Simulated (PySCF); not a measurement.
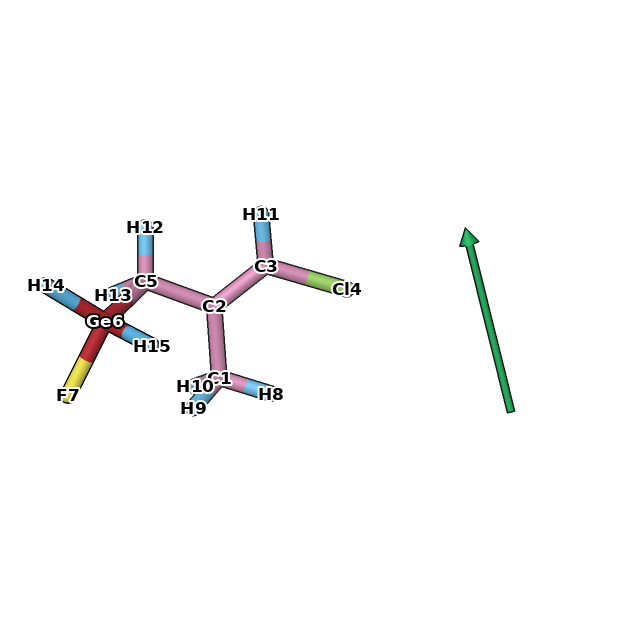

The arrow beside the molecule shows the direction of the dipole moment, from the negative to the positive end (its length means nothing). The computed structure is the end point of a GFN2-xTB optimisation. No frequency run is at hand to confirm it as a minimum. Properties computed with CAM-B3LYP/def2-SVPD, gas phase (PySCF 2.14.0).

### Estimate the dipole moment.

2.27 D; it points from the side of H8 to the side of H12 (the outermost atoms at the two ends).

The geometry is semi-empirical. Around Ge such bond lengths and angles can be off by a tenth of an ångström or more and by several degrees, and values that hang on the shape move with them.

The TDDFT CAM-B3LYP/def2-SVPD run behind this (15 atoms in its input) needed 1.9 min on one thread of Arm Neoverse N1, with a peak memory of 1 GiB. The host was shared with other jobs.
